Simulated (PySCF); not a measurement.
```xyz
13
charge 0, multiplicity 1
O    -2.5965    0.4302    1.4417
C    -1.4396    0.3500    1.1418
C    -0.9153    0.3699   -0.2794
C    -0.1949   -0.9250   -0.5836
N     1.0193   -1.1969   -0.3756
Si    2.3628   -0.2771    0.2561
H    -0.6405    0.2413    1.9219
H    -1.7656    0.5240   -0.9581
H    -0.2124    1.2161   -0.3600
H    -0.8514   -1.7200   -0.9908
H     2.7852   -0.9381    1.5239
H     2.0825    1.1708    0.5495
H     3.4634   -0.3528   -0.7451
```

What structure does this define?

Formula C₃H₇NOSi. As SMILES it reads `O=CC/C=N\[SiH3]`. It has no ring. Among its groups: aldehyde, imine, Si–H bond, Si–N bond. This geometry has C1 symmetry. Coordination: 2 C trigonal planar; 1 C tetrahedral; 1 N bent; 1 Si tetrahedral.

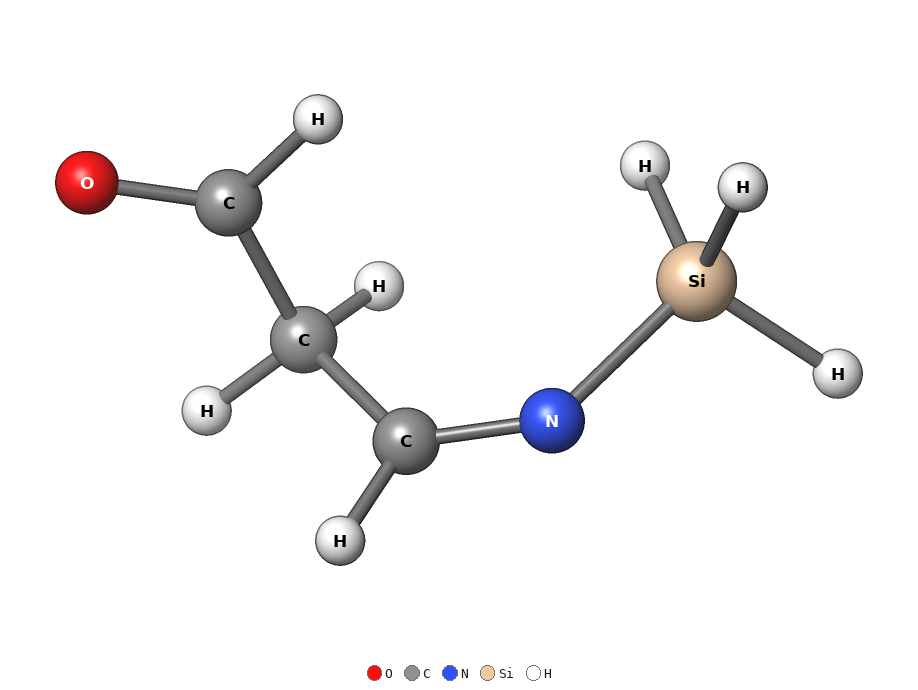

(Drawn from a calculation with PySCF.)

The KT3/pcSseg-1 NMR shielding run behind this (13 atoms in its input) took 14 s (wall time) on one thread of Intel Xeon 6975P-C, with a peak memory of 0.77 GiB. The host was shared, so the time is rough.
